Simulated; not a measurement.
## Single-point calculation, with input and output: Si₂NH₄F

The run: single-point calculation of Si₂NH₄F. Method and program: wB97M-V/def2-SVP, RKS.

The geometry was optimised with PBE0/def2-SVP.

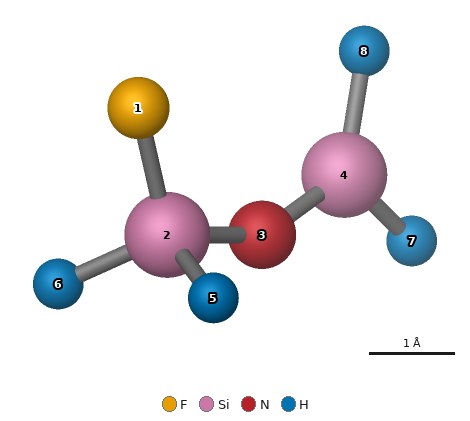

Figure 1. The structure as given in the input (ball-and-stick view, seen at a tilt; atoms are numbered from 1 in the order of the input).

Input
```yaml
crystal:
  periodic: [false, false, false]
  atoms:
    - symbol: F
      position_ang: [-1.258182, 0.501601, -1.760429]
    - symbol: Si
      position_ang: [-0.408399, 1.260245, -0.592033]
    - symbol: "N"
      position_ang: [0.212330, 0.188891, 0.562528]
    - symbol: Si
      position_ang: [0.438613, -1.254526, 1.180435]
    - symbol: H
      position_ang: [0.703976, 1.971957, -1.280596]
    - symbol: H
      position_ang: [-1.348975, 2.218351, 0.052467]
    - symbol: H
      position_ang: [1.225178, -1.450545, 2.426018]
    - symbol: H
      position_ang: [-0.076641, -2.540275, 0.628710]
basis:
  gaussian:
    orbitals: def2-SVP
hamiltonian:
  xc: {name: wB97M-V}
```

Launched with:
```bash
dft run in.yaml --threads 1 --pin off --max-ram 3480MiB --events-out events.jsonl --progress --plain --runs-dir runs
```

What the program printed
```
Functional definition: wB97M-V
  name "wB97M-V"
  parameter omega = 0.3/bohr
  parameter cx = 0.15
  parameter cx01 = 1.007
  parameter cx10 = 0.259
  parameter css00 = 0.443
  parameter css04 = -1.437
  parameter css10 = -4.535
  parameter css20 = -3.390
  parameter css43 = 4.278
  parameter cos00 = 1.000
  parameter cos10 = 1.358
  parameter cos20 = 2.924
  parameter cos21 = -8.812
  parameter cos60 = -1.390
  parameter cos61 = 9.142
  parameter b = 6.0
  parameter c = 0.01
  gx(w, u) = 1 - cx + cx01*u + cx10*w
  gss(w, u) = css00 + css04*u^4 + css10*w + css20*w^2 + css43*w^4*u^3
  gos(w, u) = cos00 + cos10*w + (cos20 + cos21*u)*w^2 + (cos60 + cos61*u)*w^6
  exchange = spin_sum(e_x_unif_sr(omega)*gx(b97_w, b97_u_x)) + cx*exact_x_sr(omega) + exact_x_lr(omega)
  correlation = spin_sum(e_c_pw_mod_same_spin*gss(b97_w, b97_u_same))
      + integral(e_c_pw_mod_opposite_spin*gos(b97_w_opposite, b97_u_opposite)) + vv10(b, c)
806 factors; integrals over basis functions are off by at most 1.1e-3 eV
274 factors; integrals over basis functions are off by at most 9.0e-6 eV
mean field evaluation 1: about -20010.8382 eV, gradient 5.8e1 eV
mean field evaluation 2: about -20004.6181 eV, gradient 7.7e1 eV
mean field evaluation 4: about -20017.6163 eV, gradient 4.3e0 eV
mean field evaluation 8: about -20017.6669 eV, gradient 1.9e-1 eV
mean field evaluation 16: about -20017.6672 eV, gradient 2.8e-5 eV
mean field -20017.66715638 eV, -735.6356995347 hartree, gradient 2.8e-5 eV, S^2 0.000000; 0 other end points of the search recorded, 0 dependent functions left out
reference -20017.66719847 eV, -735.6357010817 hartree; 24, 24 occupied and 60, 60 virtual orbitals, 806 factors
Total energy: -20017.66719847 eV, -735.6357010817 hartree
```

Results in brief

| quantity | value |
| --- | --- |
| outcome | converged |
| total energy | −735.635701 hartree |
| basis functions | 84 |
| SCF solution under orbital rotations | stable |
| hardware | 1 thread of Arm Neoverse V2, 24 GiB of memory available, shared host |
| wall time | 12 s |
| peak memory | 0.23 GiB |
